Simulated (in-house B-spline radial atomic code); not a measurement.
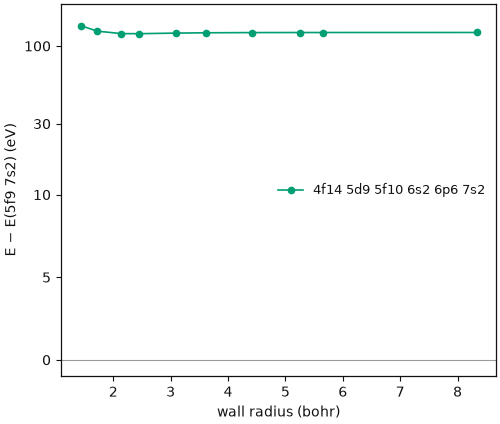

Atomic berkelium (Bk); electrons: [Rn] 5f9 7s2. It is put inside a hard spherical wall of varying radius. Computed with an in-house B-spline radial code: non-relativistic Hartree-Fock, average of configuration, point nucleus, hard spherical wall, basis-set limit. The runs are spin-unpolarised. The plot shows the energy of another filling against the starting one at the same radius, on a scale that is linear within ±10 eV and logarithmic beyond.

Q: Which of the fillings is lower at each radius?

A: Against 5f9 7s2: 4f14 5d9 5f10 6s2 6p6 7s2 lies 123.3 eV above it at 8.33 bohr and never crosses it, ending at 137.3 eV at 1.43 bohr. At the tightest wall the lowest of the fillings run is 5f9 7s2; others weren't tried.

Cost: 20 timed runs behind this took 0.09 to 0.15 s of wall time each (median 0.11 s), on one thread (processor not recorded).
